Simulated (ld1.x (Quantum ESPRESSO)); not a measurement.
# Zirconium: generating and testing a PAW potential

Task: generate the file, and judge it by its errors in other configurations, its logarithmic derivatives, its ghosts and its cutoff.

The numbers are computed with ld1.x (Quantum ESPRESSO) 7.5 (PBE, scalar-relativistic, spin-unpolarised reference atom).

## 1. Starting point

The settings as typed:

| Item | Value |
| --- | --- |
| element | zirconium (Zr, Z = 40) |
| type | PAW |
| frozen core | [Ar] 3d10 |
| valence charge | 12 |
| reference configuration | 4s2 4p6 4d2 5s1.75 5p0.25 |
| partial waves | 4s (bound): rcut 1.60, rcutus 1.80 bohr; 5s (bound): rcut 1.60, rcutus 1.80 bohr; 4p (bound): rcut 1.95, rcutus 2.25 bohr; 5p (bound): rcut 1.95, rcutus 2.25 bohr; 4d (bound): rcut 2.20, rcutus 3.82 bohr; 4d channel at 0.4 Ry: rcut 2.20, rcutus 3.82 bohr |
| local potential | all-electron potential smoothed inside 1.90 bohr (lloc = -2) |
| core correction | Bessel-smoothed model core inside 0.95 bohr |
| augmentation charge | BESSEL, radius 1.20 bohr |

## 2. Generating the potential

Input file Zr.in:

```
 &input
   title='Zr', zed=40., rel=1, dft='PBE', iswitch=3,
   config='[Kr] 4d2 5s1.75 5p0.25',
   nld=3, rlderiv=4.15, eminld=-6.0, emaxld=5.0, deld=0.02
 /
 &inputp
   pseudotype=3, lpaw=.true., tm=.true., lloc=-2, rcloc=1.90,
   nlcc=.true., new_core_ps=.true., rcore=0.95,
   which_augfun='BESSEL', rmatch_augfun=1.20,
   file_pseudopw='Zr.UPF', file_wfcaegen='ae.wfc', file_wfcncgen='nc.wfc', file_beta='beta', file_chi='chi', file_wfcusgen='us.wfc'
 /
6
4S  1  0   2.00   0.00  1.60  1.80  0.0
5S  2  0   1.75   0.00  1.60  1.80  0.0
4P  2  1   6.00   0.00  1.95  2.25  0.0
5P  3  1   0.25   0.00  1.95  2.25  0.0
4D  3  2   2.00   0.00  2.20  3.82  0.0
4D  3  2   0.00   0.40  2.20  3.82  0.0
 &test
   configts(1)='4s2 4p6 4d2 5s1.75 5p0.25'
 /
```

Run with:

```
$ ld1.x < Zr.in > Zr.out
```

Output in Zr.out (without the banner and most projector matrices):

```text
     Program LD1 v.7.5
     --------------------------- All-electron run ----------------------------

     Zr
     scalar relativistic calculation

     atomic number is 40.00
     dft =PBE   lsd =0 sic =0 latt =0  beta=0.20 tr2=1.0E-14
     Exchange-correlation= PBE
                           (   1   4   3   4   0   0   0)
     mesh =1225 r(mesh) = 100.59681 a.u. xmin = -7.00 dx = 0.01250
     1 Ry =  13.60569312 eV, c = 137.03599908

     n l     nl                  e(Ry)          e(Ha)          e(eV)
     1 0     1S 1( 2.00)     -1310.1475      -655.0738    -17825.4650
     2 0     2S 1( 2.00)      -181.5536       -90.7768     -2470.1628
     2 1     2P 1( 6.00)      -161.9009       -80.9504     -2202.7736
     3 0     3S 1( 2.00)       -29.7736       -14.8868      -405.0905
     3 1     3P 1( 6.00)       -23.3709       -11.6855      -317.9776
     4 0     4S 1( 2.00)        -4.0296        -2.0148       -54.8250
     4 1     4P 1( 6.00)        -2.4094        -1.2047       -32.7811
     3 2     3D 1(10.00)       -12.8643        -6.4321      -175.0271
     4 2     4D 1( 2.00)        -0.2848        -0.1424        -3.8743
     5 0     5S 1( 1.75)        -0.3404        -0.1702        -4.6310
     5 1     5P 1( 0.25)        -0.1195        -0.0598        -1.6261

     final scf error:  6.3E-15 reached in  24 iterations

     Etot =   -7197.011905 Ry,   -3598.505953 Ha,  -97920.335383 eV

     Ekin =    7400.123716 Ry,    3700.061858 Ha,  100683.812348 eV
     Encl =  -17328.423544 Ry,   -8664.211772 Ha, -235765.213043 eV
     Eh   =    2959.049904 Ry,    1479.524952 Ha,   40259.924927 eV
     Exc  =    -227.761981 Ry,    -113.880990 Ha,   -3098.859615 eV

     normalization and overlap integrals

     s(1S/1S) =  1.000000  <r> =   0.0371  <r2> =    0.0019  r(max) =   0.0241
     s(2S/2S) =  1.000000  <r> =   0.1626  <r2> =    0.0312  r(max) =   0.1368
     s(2P/2P) =  1.000000  <r> =   0.1417  <r2> =    0.0245  r(max) =   0.1093
     s(3S/3S) =  1.000000  <r> =   0.4585  <r2> =    0.2410  r(max) =   0.4060
     s(3P/3P) =  1.000000  <r> =   0.4621  <r2> =    0.2489  r(max) =   0.4010
     s(4S/4S) =  1.000000  <r> =   1.2129  <r2> =    1.6686  r(max) =   1.0764
     s(4P/4P) =  1.000000  <r> =   1.3684  <r2> =    2.1503  r(max) =   1.1748
     s(3D/3D) =  1.000000  <r> =   0.4525  <r2> =    0.2477  r(max) =   0.3495
     s(4D/4D) =  1.000000  <r> =   2.2789  <r2> =    6.5026  r(max) =   1.5859
     s(5S/5S) =  1.000000  <r> =   3.7099  <r2> =   15.7220  r(max) =   3.1538
     s(5P/5P) =  1.000000  <r> =   5.1302  <r2> =   30.6628  r(max) =   4.1005

     ------------------------ End of All-electron run ------------------------

     --------------------- Generating PAW atomic setup --------------------

      Generating local potential from pseudized AE potential:
      Matching radius rcloc =   1.9000
      Enforcing V''(0)=0 (lloc=-2)

      Local pseudo, rcloc= 1.889 Estimated cut-off energy=     8.92 Ry

      Computing core charge for nlcc:

       r > 0.96 : true rho core
      Core charge pseudized with two Bessel functions
      Integrated core pseudo-charge :   8.43
      Wfc-us  4S rcutus= 1.797  Estimated cut-off energy=    16.59 Ry
      Wfc-us  5S rcutus= 1.797  Estimated cut-off energy=    32.66 Ry
      Wfc-us  4P rcutus= 2.250  Estimated cut-off energy=    16.89 Ry
      Wfc-us  5P rcutus= 2.250  Estimated cut-off energy=    31.51 Ry
      Wfc-us  4D rcutus= 3.804  Estimated cut-off energy=     8.19 Ry
      Wfc-us  4D rcutus= 3.804  Estimated cut-off energy=     6.91 Ry

     Required augmentation: BESSEL   radius:    1.200000
     Suggested rho cutoff for augmentation:  68.43 Ry

     Estimated PAW energy = -306.622977 Ryd

     The PAW screened D coefficients
     1.68767     0.67426     0.00000     0.00000     0.00000     0.00000
     0.67426     0.19113     0.00000     0.00000     0.00000     0.00000
     0.00000     0.00000    -1.24584    -0.01132     0.00000     0.00000
     0.00000     0.00000    -0.01132    -0.20356     0.00000     0.00000
     0.00000     0.00000     0.00000     0.00000    -0.30405    -0.05365
     0.00000     0.00000     0.00000     0.00000    -0.05365     0.09098

     The PAW descreened D coefficients (US)
    -1.42768    -0.69528     0.00000     0.00000     0.00000     0.00000
    -0.69528    -0.37594     0.00000     0.00000     0.00000     0.00000
     0.00000     0.00000     1.04761    -0.79507     0.00000     0.00000
     0.00000     0.00000    -0.79507    -0.97413     0.00000     0.00000
     0.00000     0.00000     0.00000     0.00000     5.31933     3.29301
     0.00000     0.00000     0.00000     0.00000     3.29301     1.69931

     ------------------- End of pseudopotential generation -------------------

     [... the all-electron block is printed once more ...]


     Computing logarithmic derivative in   4.12634
     Computing logarithmic derivative in   4.12634
     Computing the partial wave expansion
     R is outside the sphere for l=    0 j= 0.00
     R is outside the sphere for l=    0 j= 0.00
     R is outside the sphere for l=    1 j= 0.00
     R is outside the sphere for l=    1 j= 0.00
     R is outside the sphere for l=    2 j= 0.00
     R is outside the sphere for l=    2 j= 0.00

     ---------------------- Testing the pseudopotential ----------------------

     Zr
     scalar relativistic calculation

     atomic number is 40.00   valence charge is 12.00
     dft = SLA  PW   PBX  PBC   lsd =0 sic =0 latt =0  beta=0.20 tr2=1.0E-14
     mesh =1225 r(mesh) = 100.59681 xmin = -7.00 dx = 0.01250

     n l     nl             e AE (Ry)        e PS (Ry)    De AE-PS (Ry)
     1 0     4S   1( 2.00)       -4.02957       -4.02953       -0.00004
     2 1     4P   1( 6.00)       -2.40937       -2.40933       -0.00004
     3 2     4D   1( 2.00)       -0.28475       -0.28473       -0.00002
     2 0     5S   1( 1.75)       -0.34037       -0.34037       -0.00001
     3 1     5P   1( 0.25)       -0.11952       -0.11952        0.00000

     eps = 5.5E-16  iter =  8

     Etot =   -7197.011905 Ry,   -3598.505953 Ha,  -97920.335383 eV
     Etotps =  -306.622965 Ry,    -153.311482 Ha,   -4171.817962 eV

     Ekin =     136.629039 Ry,      68.314520 Ha,    1858.932776 eV
     Encl =    -289.094651 Ry,    -144.547325 Ha,   -3933.333102 eV
     Ehrt =      73.604826 Ry,      36.802413 Ha,    1001.444675 eV
     Ecxc =    -227.762179 Ry,    -113.881089 Ha,   -3098.862311 eV
     (Ecc =     -21.640174 Ry,     -10.820087 Ha,    -294.429561 eV)

     ---------------------- End of pseudopotential test ----------------------
```

It took 1.8 s on 1 thread of Neoverse-V2, shared host. (Generation and the later configuration tests together.)

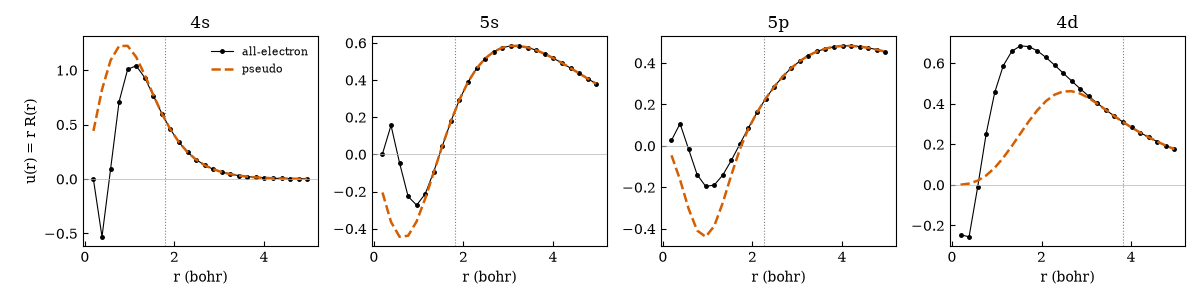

Bound waves of the atom and their pseudo partners (4s, 5s, 5p, 4d), with the matching radii dotted. The curves join 26 sampled radii, too few to resolve the innermost nodes.

[end of part 1 of 2]
